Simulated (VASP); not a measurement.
# CdSe (P6_3mc) under uniaxial stress along [0001], part 2 of 2

Wanted: the response of CdSe to uniaxial stress along [0001], as a table, with a fit that predicts a row left out.

VASP 6.6.1, plane waves and PAW; the level of theory is named at each step.

So far. Step 5 (Band edges, r2SCAN): The run ends at a pressure of 3.81 GPa, with forces up to 0.019 eV/Å.

### Step 6. The table

Runs beyond LDA use the data sets made with LDA; this shifts their levels slightly, and their total energies have another zero (at TB-mBJ, which has no energy functional, they mean nothing).

The other members went through these steps as far as the tables show, with the same cutoff and, step by step, the same mesh; 41 runs are not shown. The session took 5.4 core hours (wall time by ranks) on a shared machine.

```
strain along the axis (%)  strain across the axis (%)  stress along the axis, tension positive (GPa)  energy above the unstrained row (meV/atom)  gap on the mesh, LDA (eV)
                   -2.000                       0.674                                         -1.217                                       2.293                      0.504
                   -1.500                       0.505                                         -0.921                                       1.334                      0.513
                   -1.000                       0.336                                         -0.627                                       0.625                      0.514
                   -0.500                       0.169                                         -0.307                                       0.189                      0.499
                        0                       0.000                                         -0.011                                       0.000                      0.482
                    0.500                      -0.159                                          0.293                                       0.080                      0.465
                    1.000                      -0.319                                          0.629                                       0.411                      0.447
                    1.500                      -0.477                                          0.958                                       1.021                      0.428
                    2.000                      -0.635                                          1.286                                       1.929                      0.409
```

Slopes at zero strain, from cubics through all rows: strain ratio -0.328, stress over strain 62 GPa.

Band edges at TB-mBJ with spin-orbit coupling, counted from the valence-band top at Γ, spin-orbit pairs averaged, with one row partly withheld:

```
strain along the axis (%)  gap (eV)  conduction band at Γ (eV)  lowest conduction level on M–L (eV)  second valence level below the top (eV)  third valence level below the top (eV)
                   -2.000     2.003                      2.003                                3.751                                    0.040                                   0.361
                   -1.500     2.004                      2.004                                3.746                                    0.023                                   0.351
                   -1.000     2.006                      2.006                                3.740                                    0.006                                   0.342
                   -0.500         ?                          ?                                3.723                                    0.011                                   0.345
                        0     1.978                      1.978                                3.699                                    0.028                                   0.355
                    0.500     1.960                      1.960                                3.675                                    0.045                                   0.366
                    1.000     1.938                      1.938                                3.648                                    0.061                                   0.380
                    1.500     1.917                      1.917                                3.622                                    0.076                                   0.395
                    2.000     1.894                      1.894                                3.594                                    0.090                                   0.411
```

Conduction masses, in electron masses:

```
strain along the axis (%)  conduction mass at Γ, along the axis  conduction mass at Γ, across it
                   -2.000                                 0.167                            0.176
                   -1.500                                 0.165                            0.176
                   -1.000                                 0.163                            0.177
                   -0.500                                 0.162                            0.178
                        0                                 0.160                            0.178
                    0.500                                 0.160                            0.180
                    1.000                                 0.157                            0.179
                    1.500                                 0.156                            0.180
                    2.000                                 0.154                            0.181
```

Band edges at r2SCAN, counted from the valence-band top at Γ:

```
strain along the axis (%)  gap (eV)  conduction band at Γ (eV)  lowest conduction level on M–L (eV)  second valence level below the top (eV)  third valence level below the top (eV)
                   -2.000     1.249                      1.249                                3.217                                    0.043                                   0.043
                   -1.500     1.258                      1.258                                3.217                                    0.019                                   0.019
                   -1.000     1.261                      1.261                                3.212                                    0.000                                   0.006
                   -0.500     1.244                      1.244                                3.187                                    0.000                                   0.032
                        0     1.225                      1.225                                3.161                                    0.000                                   0.059
                    0.500     1.206                      1.206                                3.135                                    0.000                                   0.088
                    1.000     1.186                      1.186                                3.108                                    0.000                                   0.117
                    1.500     1.165                      1.165                                3.081                                    0.000                                   0.147
                    2.000     1.142                      1.143                                3.053                                    0.000                                   0.179
```

Conduction masses, in electron masses:

```
strain along the axis (%)  conduction mass at Γ, along the axis  conduction mass at Γ, across it
                   -2.000                                 0.100                            0.106
                   -1.500                                 0.100                            0.106
                   -1.000                                 0.099                            0.105
                   -0.500                                 0.098                            0.105
                        0                                 0.097                            0.105
                    0.500                                 0.097                            0.105
                    1.000                                 0.096                            0.105
                    1.500                                 0.095                            0.105
                    2.000                                 0.094                            0.105
```

### Step 7. Working out the slope

The quantity to fit is the conduction level at Γ above the mean of the three top valence levels at TB-mBJ with spin-orbit coupling: 2.136, 2.129, 2.122, 2.106, 2.097, 2.085, 2.074, 2.061 eV in the rows shown.

Fitting a parabola to the 8 known rows (e: strain in %) gives E = − 0.001799 e² − 0.01862 e + 2.106 in eV; the residuals are 5.1e-4 eV r.m.s.

At e = -0.5 this predicts 2.1146 eV.

### Step 8. The withheld row

The calculation gives 2.1139 eV, so the prediction is 0.0007 eV too high, within twice the residual of the fit.

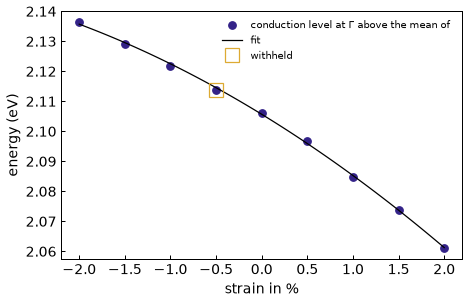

The rows, the fit and the withheld row.

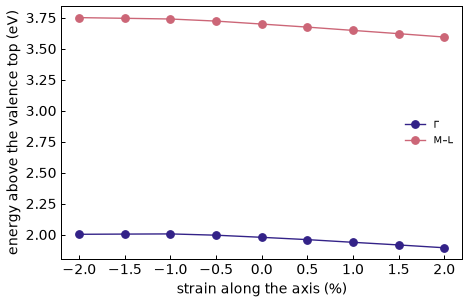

Conduction valleys at TB-mBJ with spin-orbit coupling.

### Step 9. What came out

```
Poisson ratio                                                                                                                     : 0.328
Young's modulus along the axis                                                                                                    : 62 GPa
gap of the unstrained cell, TB-mBJ with spin-orbit coupling                                                                       : 1.98 eV
gap of the unstrained cell, r2SCAN                                                                                                : 1.23 eV
slope at zero strain of the conduction level at Γ above the mean of the three top valence levels, TB-mBJ with spin-orbit coupling : -19 meV per %
error of the predicted row                                                                                                        : 0.7 meV
```

In words: As a check, the curvature of the energy gives 60 GPa for the same modulus (energy per volume = E/2 × strain²), 3 % from the slope of the stress. At TB-mBJ with spin-orbit coupling the lowest conduction valley is Γ throughout, and the gap runs between 1.89 and 2.01 eV. At r2SCAN the lowest conduction valley is Γ throughout, and the gap runs between 1.14 and 1.26 eV. Hole masses are left out throughout, since the top bands are degenerate or cross in many series; of conduction masses, those of the Γ, L and (for Si and Ge under (001) strain) Δ valleys are kept where they change by under an eighth between rows. TB-mBJ is a potential fitted for gaps; it has no energy functional, so its total energies and forces mean nothing, and its bands tend to come out too narrow. r2SCAN opens gaps somewhat over GGA but leaves them below measured values as a rule. Spin-orbit coupling is left out at r2SCAN, so the valence splittings there lack it. Temperature, zero-point motion and excitons are left out.

Measured cost of this study's runs, whether or not they are used above (VASP, CdSe, 4 atoms, cutoff 450 eV), on shared hosts:

| run | level | k-mesh | hardware | runs | wall time |
| --- | --- | --- | --- | --- | --- |
| cell relaxation | LDA | 8×8×5 | 16 MPI ranks of AMD EPYC 9R14 (Zen 4) | 2 | 9 to 25 s each |
| relaxation of atoms | LDA | 8×8×5 | 4 MPI ranks of AMD EPYC 9R14 (Zen 4) | 25 | 13 to 35 s each |
| SCF and bands | TB-mBJ, spin-orbit | 7×7×4 | 4 MPI ranks of AMD EPYC 9R14 (Zen 4) | 9 | 5.8 to 7.4 min each |
| SCF and bands | r2SCAN | 7×7×4 | 4 MPI ranks of AMD EPYC 9R14 (Zen 4) | 8 | 51 to 59 s each |

[Lines on the potential files, build, host, timing and source positions are cut from VASP's logs without a mark.]

[Logs are printed without paths, hosts, clocks, repeated set-up lines and the standing remarks that a program may print on its own settings, such as how far it seeks lower states.]

[Hosts, paths, dates, database ids (printed as entryN), source tags and the programs' standing remarks are cut or masked in the printed files.]

[In band tables of VASP the shares of atoms and orbitals are scaled to a sum of 1 inside the atoms' spheres.]
